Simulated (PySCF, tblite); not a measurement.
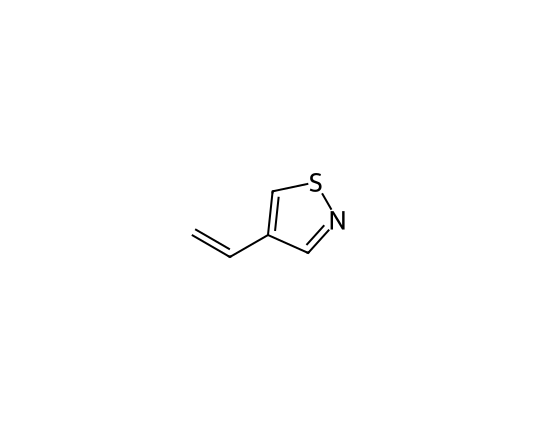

Skeletal drawing of a molecule.

Question: Transcribe the drawing into SMILES.

Answer: C=Cc1cnsc1

Question: What is the molecular formula?

Answer: C5H5NS.

Question: An optimisation with GFN2-xTB gave a structure of which point group?

Answer: Cs. Other conformers may differ.

The parts below concern this one geometry. Atoms keep their numbers from picture to picture. The geometry was computed by an optimisation with GFN2-xTB. A GFN2-xTB frequency run at this geometry shows a minimum.

### Geometry

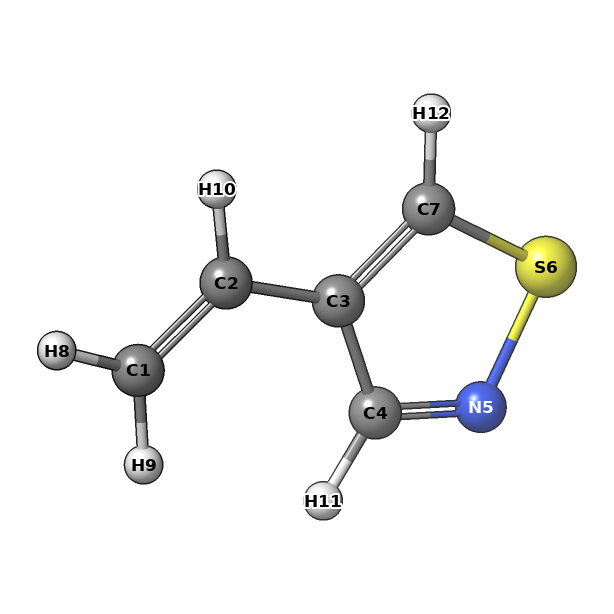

The atoms are numbered. A GFN2-xTB frequency run at this geometry shows a minimum.

Question: Describe the coordination of atom 3.

Answer: C3 has 3 neighbours (C2 at 1.45, C4 at 1.42, C7 at 1.38 Å); the arrangement is trigonal planar.

Question: Describe the coordination of atom 7.

Answer: C7 has 3 neighbours (C3 at 1.38, S6 at 1.71, H12 at 1.07 Å); the arrangement is trigonal planar.

Question: How are the neighbours of atom 5 arranged?

Answer: N5 has 2 neighbours (C4 at 1.30, S6 at 1.63 Å); the arrangement is bent.

Question: Describe the coordination of atom 1.

Answer: C1 has 3 neighbours (C2 at 1.33, H8 at 1.08, H9 at 1.08 Å); the arrangement is trigonal planar.

Question: What is the dihedral angle N5–S6–C7–C3?

Answer: 0° in size, that is syn (eclipsed).

### Dipole moment

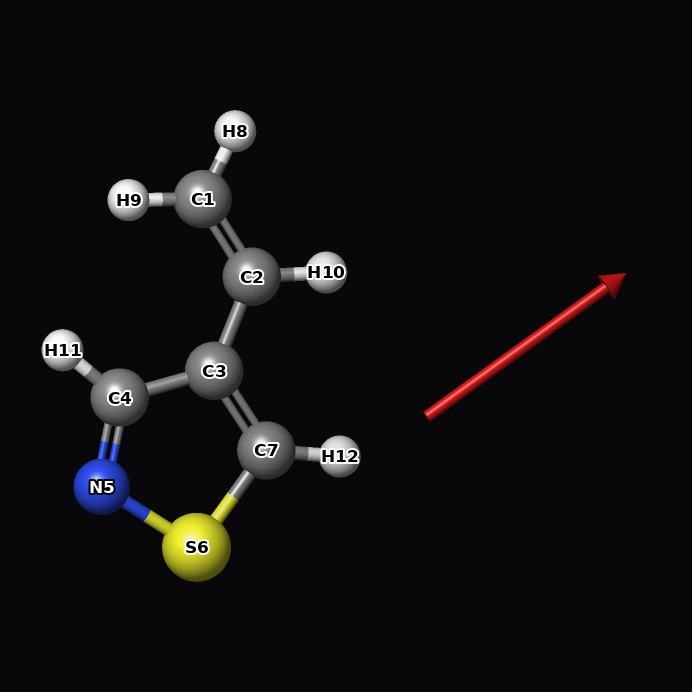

The arrow beside the molecule shows the direction of the dipole moment, from the negative to the positive end (its length means nothing). A GFN2-xTB frequency run at this geometry shows a minimum. Properties computed with PBE0/pcSseg-1, gas phase (PySCF 2.14.0).

Question: How large is the dipole moment?

Answer: 2.35 D; it points from the side of N5 to the side of H8, H10 (the outermost atoms at the two ends).

### NMR shielding

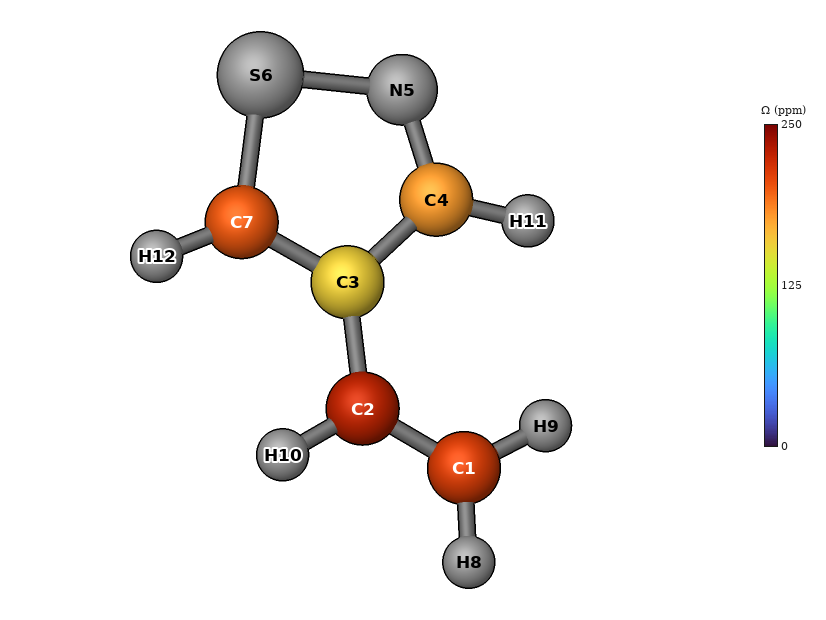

The C atoms are coloured by the span of their shielding tensor. A GFN2-xTB frequency run at this geometry shows a minimum. Properties computed with GIAO PBE0/pcSseg-1 NMR shielding, non-relativistic, gas phase (PySCF 2.14.0). Principal shieldings σ11 ≤ σ22 ≤ σ33, span Ω = σ33 − σ11, skew κ = 3(σiso − σ22)/Ω.

Give the shielding tensors of the C atoms.

| atom | σ11 | σ22 | σ33 | σiso | Ω | κ |
| --- | --- | --- | --- | --- | --- | --- |
| C1 | −43.4 | 74.7 | 167.3 | 66.2 | 210.7 | −0.12 |
| C2 | −65.7 | 61.3 | 158.4 | 51.3 | 224.2 | −0.13 |
| C3 | −21.3 | 22.1 | 135.5 | 45.4 | 156.8 | 0.45 |
| C4 | −53.8 | 20.3 | 123.8 | 30.1 | 177.5 | 0.17 |
| C7 | −64.2 | 23.5 | 135.3 | 31.5 | 199.6 | 0.12 |

Shieldings and span in ppm.

### Ring current

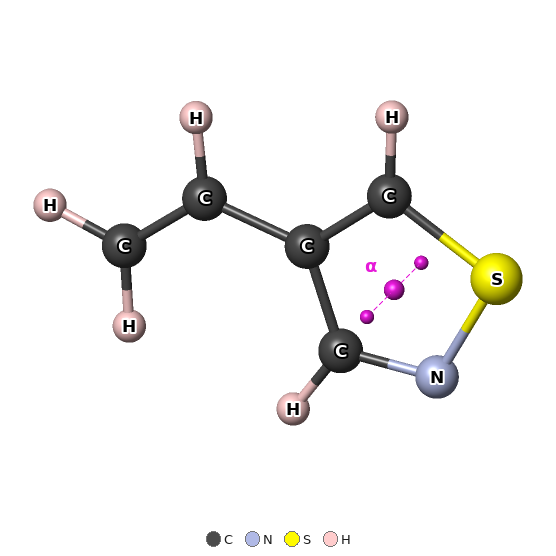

The small points mark where nucleus-independent chemical shifts (NICS) were computed: at the centre of each lettered ring and 1 Å above and below it. A GFN2-xTB frequency run at this geometry shows a minimum. Level of theory: GIAO PBE0/pcSseg-1 NMR shielding, non-relativistic, gas phase (PySCF 2.14.0).

Give NICS(0), NICS(1) and the out-of-plane component NICS(1)zz for each ring (means of the two sides).

| ring | members | NICS(0) | NICS(1) | NICS(1)zz |
| --- | --- | --- | --- | --- |
| α | C3NS | −11.7 | −11.4 | −27.7 |

Values in ppm.

Question: What do the values say about the ring currents?

Answer: Ring α: diatropic, as in an aromatic ring. NICS is one index among several.

Timing: one of the runs behind this, the PBE0/pcSseg-1 NMR shielding run (12 atoms in its input), needed 15 s of wall time on one thread (processor not recorded).
